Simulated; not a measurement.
## Single-point calculation of Al30Bi2N32

The run: single-point calculation of Al30Bi2N32 (defect cell, 64 atoms in the cell). Method and program: DFT, r2SCAN, PAW, plane waves.

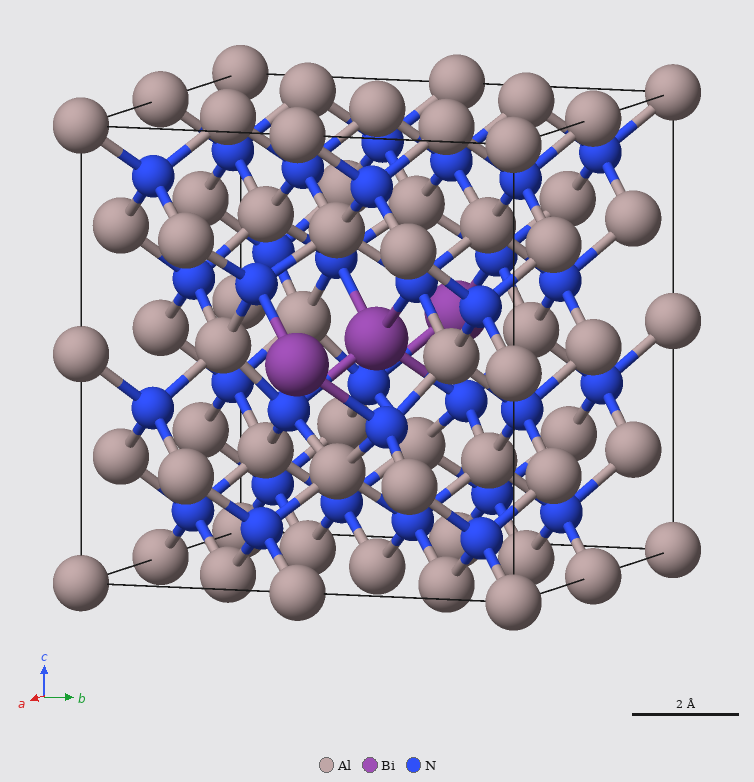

Figure 1. The structure as given in the input (ball-and-stick view of the cell of the calculation, seen slightly off an axis). Near neighbours in the crystal (not all of them lie inside the picture): Al has 4 N at 1.86 to 1.90 Å; Bi has 4 N at 2.25 to 2.26 Å; N has 4 Al at 1.86 to 1.90 Å; N has 3 Al at 1.86 to 1.88 Å and 1 Bi at 2.25 to 2.26 Å.

The input:
```yaml
crystal:
  lattice:
    - [8.755444, 0.000000, 0.000000]
    - [0.000000, 8.755444, 0.000000]
    - [0.000000, 0.000000, 8.755444]
  atoms:
    - { symbol: Al, position: [0.000266, 0.999520, 0.999842] }
    - { symbol: Al, position: [0.999607, 0.999491, 0.500302] }
    - { symbol: Al, position: [0.999618, 0.499985, 0.999928] }
    - { symbol: Al, position: [0.500268, 0.999384, 0.999753] }
    - { symbol: Al, position: [0.499641, 0.999728, 0.500309] }
    - { symbol: Al, position: [0.499652, 0.499983, 0.000080] }
    - { symbol: Al, position: [0.250471, 0.247474, 0.000355] }
    - { symbol: Al, position: [0.250724, 0.236329, 0.501035] }
    - { symbol: Al, position: [0.249860, 0.752299, 0.000025] }
    - { symbol: Al, position: [0.249221, 0.763327, 0.499068] }
    - { symbol: Al, position: [0.750489, 0.247436, 0.000332] }
    - { symbol: Al, position: [0.750878, 0.236280, 0.500896] }
    - { symbol: Al, position: [0.749848, 0.752246, 0.999949] }
    - { symbol: Al, position: [0.749042, 0.763127, 0.498932] }
    - { symbol: Al, position: [0.250482, 0.000025, 0.247849] }
    - { symbol: Al, position: [0.249847, 0.999590, 0.752672] }
    - { symbol: Al, position: [0.250739, 0.500604, 0.236721] }
    - { symbol: Al, position: [0.249178, 0.498725, 0.763749] }
    - { symbol: Al, position: [0.750483, 0.999915, 0.247788] }
    - { symbol: Al, position: [0.749835, 0.999619, 0.752603] }
    - { symbol: Al, position: [0.750909, 0.500589, 0.236671] }
    - { symbol: Al, position: [0.749058, 0.498543, 0.763510] }
    - { symbol: Al, position: [0.002101, 0.242987, 0.243346] }
    - { symbol: Al, position: [0.998678, 0.241992, 0.758634] }
    - { symbol: Al, position: [0.998687, 0.758255, 0.242379] }
    - { symbol: Al, position: [0.000402, 0.756250, 0.756619] }
    - { symbol: Al, position: [0.502310, 0.242972, 0.243342] }
    - { symbol: Al, position: [0.498656, 0.242021, 0.758683] }
    - { symbol: Al, position: [0.498708, 0.758292, 0.242393] }
    - { symbol: Al, position: [0.500287, 0.756128, 0.756518] }
    - { symbol: Bi, position: [0.997313, 0.497911, 0.498090] }
    - { symbol: Bi, position: [0.497262, 0.497286, 0.497671] }
    - { symbol: N, position: [0.126339, 0.120824, 0.121174] }
    - { symbol: N, position: [0.121303, 0.120798, 0.627261] }
    - { symbol: N, position: [0.121335, 0.626914, 0.121214] }
    - { symbol: N, position: [0.146807, 0.645443, 0.645782] }
    - { symbol: N, position: [0.626338, 0.120686, 0.121059] }
    - { symbol: N, position: [0.621338, 0.120976, 0.627268] }
    - { symbol: N, position: [0.621368, 0.626927, 0.121279] }
    - { symbol: N, position: [0.646226, 0.644907, 0.645309] }
    - { symbol: N, position: [0.379138, 0.373408, 0.121705] }
    - { symbol: N, position: [0.351206, 0.350656, 0.651550] }
    - { symbol: N, position: [0.373900, 0.879350, 0.120432] }
    - { symbol: N, position: [0.377660, 0.878227, 0.626820] }
    - { symbol: N, position: [0.879221, 0.373385, 0.121492] }
    - { symbol: N, position: [0.851360, 0.350540, 0.651288] }
    - { symbol: N, position: [0.873898, 0.879293, 0.120349] }
    - { symbol: N, position: [0.877492, 0.877978, 0.626798] }
    - { symbol: N, position: [0.379132, 0.121382, 0.373770] }
    - { symbol: N, position: [0.373875, 0.120051, 0.879694] }
    - { symbol: N, position: [0.351339, 0.651101, 0.351007] }
    - { symbol: N, position: [0.377621, 0.626487, 0.878605] }
    - { symbol: N, position: [0.879193, 0.121097, 0.373726] }
    - { symbol: N, position: [0.873866, 0.120036, 0.879632] }
    - { symbol: N, position: [0.851226, 0.651125, 0.350783] }
    - { symbol: N, position: [0.877521, 0.626418, 0.878358] }
    - { symbol: N, position: [0.151607, 0.352347, 0.352725] }
    - { symbol: N, position: [0.121286, 0.372895, 0.879995] }
    - { symbol: N, position: [0.121347, 0.879602, 0.373244] }
    - { symbol: N, position: [0.125716, 0.877927, 0.878304] }
    - { symbol: N, position: [0.652253, 0.352061, 0.352355] }
    - { symbol: N, position: [0.621289, 0.372895, 0.880028] }
    - { symbol: N, position: [0.621266, 0.879681, 0.373267] }
    - { symbol: N, position: [0.625701, 0.877766, 0.878105] }
  symmetry: { detect: false }
kpoints:
  mp_grid: { grid: [1, 1, 1], shift: [0.25, 0.25, 0.25] }
hamiltonian:
  xc: r2scan
scf:
  occupations: { method: fermi_dirac, width: 0.01 }
output:
  forces: true
  eigenvalues: true
  populations: true
  eigenstates: { kpoints: [[0.25, 0.25, 0.25]], e_range: [-6.0, 6.0], localisation: true }
  write_density: true
  write_potential: true
  elf: true
  volumetric_format: npy
```

Hardware: 8 threads of Arm Neoverse-V2, 14 GiB of memory available, shared host.

Run as:
```bash
dft run in.yaml --threads 8 --pin off --max-ram 13300MiB --runs-dir r --events-out ev --progress --plain
```

The program's output:
```
Pseudopotentials: kind: paw
Functional definition: r2SCAN
  parameter k0 = 0.174
  parameter k1 = 0.065
  parameter a1 = 4.9479
  exchange = r2scan_x(k0 = k0, k1 = k1, a1 = a1)
  correlation = r2scan_c
Crystal: 64 atoms, lattice volume = 671.173 Å³
Basis set: ecut = 500 eV, 17071 PW (Γ), exchange–correlation on 256×256×256 points (64 copies of the dense FFT grid, shifted against one another)
Bands: 204, of which v1, the nominal top of the filled ones, is band 140 counted from 1 (139 counted from 0)
Symmetry: 1 space group operations
k-points: 1
Non-local potential: Al, projectors of the file, l = 0: 2, l = 1: 2, l = 2: 1
Non-local potential: Bi, projectors of the file, l = 0: 2, l = 1: 2, l = 2: 2, l = 3: 2
Non-local potential: N, projectors of the file, l = 0: 2, l = 1: 2, l = 2: 1
PAW form: soft (Blöchl's): semilocal exchange-correlation on the pseudo side does not see the compensation charge
PAW frozen core: Al, regenerated for the run's functional (the file was generated under x = pbe(κ = 0.804, μ = 0.2195149727645171), c = pbe(β = 0.06672455060314922))
PAW frozen core: Bi, regenerated for the run's functional (the file was generated under x = pbe(κ = 0.804, μ = 0.2195149727645171), c = pbe(β = 0.06672455060314922))
PAW frozen core: N, regenerated for the run's functional (the file was generated under x = pbe(κ = 0.804, μ = 0.2195149727645171), c = pbe(β = 0.06672455060314922))
PAW one-centre angular grid: Al, 302 points (default); XC on 160 Gauss nodes
PAW one-centre angular grid: Bi, 590 points (default); XC on 160 Gauss nodes
PAW one-centre angular grid: N, 302 points (default); XC on 160 Gauss nodes
Initial density: superposition of atomic densities (neutral atoms: chi_scale 0, normalization atom), corrected by the library's trained network
Initial wavefunctions: pseudopotential atomic-orbital guess
Functional: x = r2scan, c = r2scan; τ floored in thin density (d = 2e-4 eV/Å³)
SCF iter   1: F=—  HF=-53433.426059 eV  |F-HF|=—  |Δ(HF+E_count)|=         —  Δρ=1.09e-2  dr2=1.01e0  dr2_τ=5.21e0  ethr=1.77e-3  ⟨swp⟩=6.0  Hψ=913  notcnv=0  defer=32
preconditioner: auto → Resta (q_TF=auto, 2.358 Å⁻¹)  ε∞=3.7  [insulator: Δε(μ)=1.878 eV  Ē_g=14.059 eV  σ=0.010 eV  W_gap=1.00  n_scr=146 (ndim 8)  ℏωp=23.1 eV  f_vac=0.000  D(μ)=0.00/eV (n_scr^D=0)  ε∞_Penn≈3.7]
SCF iter   2: F=—  HF=-53435.603136 eV  |F-HF|=—  |Δ(HF+E_count)|=    2.18e0  Δρ=6.36e-3  dr2=2.33e-1  dr2_τ=1.39e-2  ethr=3.62e-4  ⟨swp⟩=3.0  Hψ=379  notcnv=0  defer=55
SCF iter   3: F=—  HF=-53435.564505 eV  |F-HF|=—  |Δ(HF+E_count)|=   3.86e-2  Δρ=2.16e-3  dr2=2.53e-2  dr2_τ=4.90e-3  ethr=8.33e-5  ⟨swp⟩=2.0  Hψ=254  notcnv=0  defer=55
SCF iter   4: F=—  HF=-53435.561225 eV  |F-HF|=—  |Δ(HF+E_count)|=   3.28e-3  Δρ=6.93e-4  dr2=3.32e-3  dr2_τ=7.11e-4  ethr=9.03e-6  ⟨swp⟩=3.0  Hψ=292  notcnv=0  defer=55
SCF iter   5: F=—  HF=-53435.561049 eV  |F-HF|=—  |Δ(HF+E_count)|=   1.77e-4  Δρ=2.51e-4  dr2=4.34e-4  dr2_τ=5.77e-5  ethr=1.18e-6  ⟨swp⟩=2.0  Hψ=277  notcnv=0  defer=55
SCF iter   6: F=—  HF=-53435.561061 eV  |F-HF|=—  |Δ(HF+E_count)|=   1.25e-5  Δρ=1.06e-4  dr2=7.87e-5  dr2_τ=1.16e-5  ethr=1.55e-7  ⟨swp⟩=2.0  Hψ=278  notcnv=0  defer=55
SCF iter   7: F=—  HF=-53435.561679 eV  |F-HF|=—  |Δ(HF+E_count)|=   6.18e-4  Δρ=2.65e-5  dr2=4.00e-6  dr2_τ=2.10e-7  ethr=2.81e-8  ⟨swp⟩=3.0  Hψ=333  notcnv=0  defer=55
SCF iter   8: F=—  HF=-53435.561681 eV  |F-HF|=—  |Δ(HF+E_count)|=   1.77e-6  Δρ=1.08e-5  dr2=8.60e-7  dr2_τ=1.19e-7  ethr=1.43e-9  ⟨swp⟩=2.0  Hψ=278  notcnv=0  defer=55
SCF iter   9: F=-53435.561681 eV  HF=-53435.561681 eV  |F-HF|=5.53e-10  |Δ(HF+E_count)|=   5.95e-8  Δρ=2.23e-6  dr2=2.37e-8  dr2_τ=3.64e-9  ethr=3.57e-11  ⟨swp⟩=20.0  Hψ=2143  notcnv=0
SCF 1 converged in 9 iterations: F = -53435.561681 eV  dr2 = 2.37e-8
  greatest PAW one-centre occupation: 0.988 electrons in one spin orbital (limit 2), on the Bi atom at site 31 (counted from 0), in its partial waves of l = 2
```

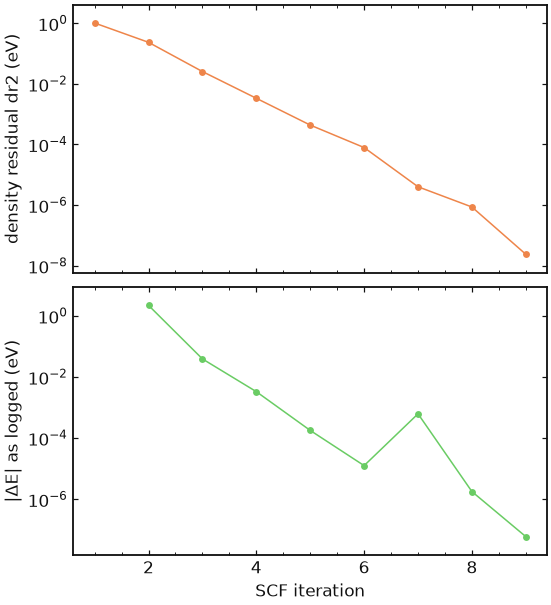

Figure 2. Convergence of the self-consistent field: density residual dr2 and size of the energy change against the SCF iteration. The residual falls at every step.

```
NSCF: frozen V_eff on 1 k-points
SCF converged after 9 iterations
Free energy (F): -53435.561681 eV
Harris-Foulkes:  -53435.561681 eV  (|F-HF|=5.53e-10)
Internal energy: -53435.561681 eV  (E = F + TS)
E sigma→0 (E₀):  -53435.561681 eV
Fermi energy:    10.895804 eV
--- Per-component energies (eV) ---
  E_band       = 291.750280
  E_kinetic    = 5728.837577
  E_local      = -10433.783200  (includes V_loc(G=0)·N_el)
  E_nonlocal   = 2858.429145
  E_hartree    = 3666.429004
  E_xc         = -3384.885040
  E_vxc        = -4081.235598  (∫ρ·V_xc dr)
  E_paw        = -39710.963824  (= ΣΔE_a)
  E_vpaw       = -1337.242442  (= ΣTr[D̂ρ^β])
  E_aug_tail   = 0.000039  (compensation charges beyond the density's cutoff)
  E_vtau       = 223.888786  (kinetic-family band-sum trace: ∫τ·v_τ [+ j·A + Jᵃ·Aᵃ] dr)
  E_ewald      = -12158.627168
  E_core_change = -0.998214  (= ΣΔE_core)
  E_smearing   = -0.000000  (= −TS)
  E_closure    = 0.000000  (closes the sum)
  Σ components = -53435.561681   (vs F -53435.561681, Δ=0.00e0)
--- Forces (eV/Å), atoms counted from 1 ---
  atom   1  Al     0.00272274     0.00330819     0.00726563
  atom   2  Al     0.01223795     0.01374273     0.00973764
  atom   3  Al     0.01223954     0.00400580     0.00674902
  atom   4  Al     0.00387654     0.00938835     0.00721810
  atom   5  Al     0.01245124     0.00745236     0.00919339
  atom   6  Al     0.01208837     0.00396188     0.00656619
  atom   7  Al    -0.00434586    -0.02707340     0.01290330
  atom   8  Al    -0.01253803     0.02269942     0.02105012
  atom   9  Al    -0.00391515     0.02219031     0.00034347
  atom  10  Al     0.00722651    -0.01804375     0.00304245
  atom  11  Al    -0.00731168    -0.02682706     0.01165950
  atom  12  Al    -0.00393540     0.00715712     0.01979137
  atom  13  Al    -0.00367311     0.01905675    -0.00258160
  atom  14  Al     0.00040670    -0.00708547     0.00715238
  atom  15  Al    -0.00401035     0.01120035    -0.03110997
  atom  16  Al    -0.00238790     0.00513603     0.01571289
  atom  17  Al    -0.00846370     0.02477292     0.01684702
  atom  18  Al     0.00245317     0.00326153    -0.02359822
  atom  19  Al    -0.00542034     0.01367475    -0.02890648
  atom  20  Al    -0.00622595    -0.00360381     0.01580454
  atom  21  Al    -0.01067952     0.02002990    -0.00445829
  atom  22  Al     0.00855656     0.00596812    -0.01493520
  atom  23  Al     0.09120557    -0.01654649    -0.01348948
  atom  24  Al    -0.05984012    -0.00321297    -0.00686755
  atom  25  Al    -0.06145524     0.00780671    -0.01571195
  atom  26  Al     0.07260866     0.00900132     0.00936454
  atom  27  Al     0.08631505    -0.01842498    -0.02357428
  atom  28  Al    -0.06706054    -0.00020161    -0.00469588
  atom  29  Al    -0.06696369     0.00112909    -0.00648500
  atom  30  Al     0.07449898     0.01151770     0.00679024
  atom  31  Bi     0.04187718     0.03052948     0.04415982
  atom  32  Bi     0.02743277     0.03606965     0.04430921
  atom  33  N     -0.02429339    -0.00050951     0.00057124
  atom  34  N      0.00027881    -0.01511056    -0.02431259
  atom  35  N     -0.00015378    -0.02887531    -0.01064388
  atom  36  N     -0.03057718    -0.01160246    -0.00690891
  atom  37  N     -0.02176302     0.00132413     0.00135666
  atom  38  N      0.00198375    -0.01675315    -0.02940173
  atom  39  N     -0.00013741    -0.03121719    -0.01417024
  atom  40  N     -0.02001208     0.00229811    -0.00154531
  atom  41  N     -0.00159670     0.02168499    -0.01424643
  atom  42  N      0.01252022    -0.01083641    -0.02955559
  atom  43  N      0.01909697    -0.00551700     0.00695003
  atom  44  N     -0.00476810     0.00640671    -0.02880017
  atom  45  N     -0.00838250     0.02470179    -0.00896251
  atom  46  N      0.00777713    -0.00395022    -0.02256017
  atom  47  N      0.02108192    -0.00237068     0.00641781
  atom  48  N     -0.00123700     0.00973471    -0.03087356
  atom  49  N     -0.00172556    -0.01553776     0.02416989
  atom  50  N      0.02036820     0.00235251    -0.00133743
  atom  51  N      0.00235246    -0.02664993    -0.00697862
  atom  52  N     -0.00127447    -0.03146252     0.00876572
  atom  53  N     -0.00515013    -0.01086749     0.02359268
  atom  54  N      0.02125547     0.00454398    -0.00029093
  atom  55  N      0.00899027    -0.03191490     0.00182442
  atom  56  N     -0.00348658    -0.02903284     0.00833990
  atom  57  N     -0.04005150    -0.01805542    -0.01215144
  atom  58  N      0.00305513     0.02465636     0.00836365
  atom  59  N      0.00021990     0.00596321     0.02535487
  atom  60  N     -0.02464417    -0.00292062    -0.00072397
  atom  61  N     -0.05383982    -0.01369632    -0.00766691
  atom  62  N      0.00231864     0.02317032     0.00785650
  atom  63  N      0.00375243     0.00576219     0.02431740
  atom  64  N     -0.02193442     0.00230282     0.00400207
  max |Σ_I F_I| component: 6.24e-5 eV/Å
--- Band table (eV) ---
  k-point 0: bands = ["-14.2382", "-14.2315", "-14.2231", "-14.2228", "-14.2204", "-14.2137", "-14.1302", "-14.1296", "-14.1295", "-14.1171", "-8.2378", "-7.6626", "-7.6377", "-7.5829", "-7.1513", "-7.1116", "-7.0895", "-6.7533", "-6.6412", "-6.6296", "-6.6220", "-6.4433", "-6.3830", "-6.3749", "-6.3088", "-6.2922", "-6.2673", "-6.2652", "-6.1608", "-6.1032", "-5.9652", "-5.9415", "-5.8744", "-5.7955", "-5.7904", "-5.7836", "-5.7717", "-5.6977", "-5.6933", "-5.6545",
      "-5.6296", "-5.5656", "-1.0139", "-0.7343", "1.7946", "1.8006", "2.0173", "2.3766", "2.4203", "2.4783", "2.5834", "2.6096", "2.6467", "2.6876", "2.7117", "2.7440", "2.7449", "2.7535", "2.8923", "2.8930", "2.9763", "3.0072", "3.0252", "3.0677", "3.3400", "3.4099", "3.4952", "3.5435", "3.6175", "3.6252", "4.0858", "4.0936", "4.1073", "4.1952", "4.2057", "4.2685", "4.3733", "4.5340", "4.5564", "4.7221",
      "4.7724", "4.7746", "4.9230", "5.0529", "5.0718", "5.1590", "5.1600", "5.1845", "5.2156", "5.2753", "5.3556", "5.3838", "5.4976", "5.5126", "5.5302", "5.6251", "5.6826", "5.7146", "5.7647", "5.8183", "5.8400", "5.9103", "5.9282", "6.0650", "6.1240", "6.1373", "6.1767", "6.2458", "6.2568", "6.2635", "6.2676", "6.3196", "6.3646", "6.3984", "6.4335", "6.4675", "6.5086", "6.5284", "6.5307", "6.5595",
      "6.5837", "6.5916", "6.7552", "6.8194", "6.8203", "6.8337", "6.8875", "6.8952", "6.9699", "6.9829", "7.0266", "7.1067", "7.1500", "7.2590", "7.2959", "7.3760", "7.4174", "7.4439", "9.8934", "10.0482", "11.7434", "11.8649", "11.9109", "12.7894", "12.9730", "13.0449", "13.0905", "13.2250", "13.3251", "13.5975", "13.9174", "14.0249", "14.1137", "14.1755", "14.3193", "14.4017", "14.4772", "14.6423", "14.7953", "14.8769",
      "15.0273", "15.0547", "15.0729", "15.2288", "15.2829", "15.4086", "15.4402", "15.6730", "15.7118", "15.8209", "15.8948", "16.2896", "16.7029", "16.8710", "16.8822", "17.1839", "17.2442", "17.3443", "17.3645", "17.4326", "17.5154", "17.6079", "17.7298", "17.7568", "17.8251", "18.0030", "18.1236", "18.1416", "18.2680", "18.3389", "18.3442", "18.4048", "18.5961", "18.6256", "18.7515", "18.8051", "18.8440", "18.9309", "19.0137", "19.0143",
      "19.0524", "19.2681", "19.2742", "19.2965"]
--- Löwdin populations: 64 sites ---
  site symbol       q [e]
     0     Al      1.8695
     1     Al      1.8786
     2     Al      1.8786
     3     Al      1.8695
     4     Al      1.8785
     5     Al      1.8785
     6     Al      1.8587
     7     Al      1.9045
     8     Al      1.8606
     9     Al      1.8999
    10     Al      1.8587
    11     Al      1.9043
    12     Al      1.8608
    13     Al      1.8997
    14     Al      1.8586
    15     Al      1.8607
    16     Al      1.9045
    17     Al      1.8998
    18     Al      1.8587
    19     Al      1.8607
    20     Al      1.9043
    21     Al      1.8997
    22     Al      1.8803
    23     Al      1.8768
    24     Al      1.8768
    25     Al      1.8782
    26     Al      1.8808
    27     Al      1.8769
    28     Al      1.8769
    29     Al      1.8776
    30     Bi     13.7308
    31     Bi     13.7305
    32      N      6.0721
    33      N      6.0634
    34      N      6.0635
    35      N      6.0160
    36      N      6.0720
    37      N      6.0634
    38      N      6.0635
    39      N      6.0144
    40      N      6.0653
    41      N      6.0410
    42      N      6.0752
    43      N      6.0652
    44      N      6.0655
    45      N      6.0409
    46      N      6.0752
    47      N      6.0649
    48      N      6.0654
    49      N      6.0752
    50      N      6.0408
    51      N      6.0653
    52      N      6.0655
    53      N      6.0753
    54      N      6.0415
    55      N      6.0649
    56      N      6.0342
    57      N      6.0675
    58      N      6.0675
    59      N      6.0728
    60      N      6.0360
    61      N      6.0675
    62      N      6.0675
    63      N      6.0727
  spilling = 0.008092 (of n_electrons = 280.000000)
```

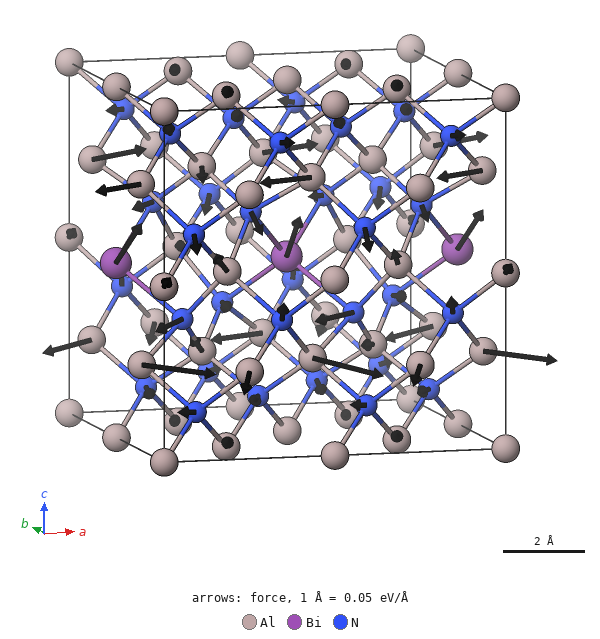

Figure 3. Forces on the atoms as black arrows (ball-and-stick view of the cell of the calculation, seen slightly off an axis). The largest act on Al23, Al27 (0.09 eV/Å); Al26, Al30 (0.08 eV/Å); Bi31 (0.07 eV/Å); Al28, Al29 (0.07 eV/Å), among others. Atoms are counted from 1 in the order of the input and aren't labelled in the picture. 

Key numbers:

```csv
quantity,value
outcome,converged
electrons treated,280
free energy,−53435.5617 eV
Fermi energy,10.896 eV
largest force (length of the vector),0.094 eV/Å
wall time,22 s (CPU time 2.6 min)
peak memory,2.1 GiB
```

Notes:

Spin–orbit coupling is left out, which matters for Bi. The k-point mesh is coarse for a cell of this size, so the results may not be converged.
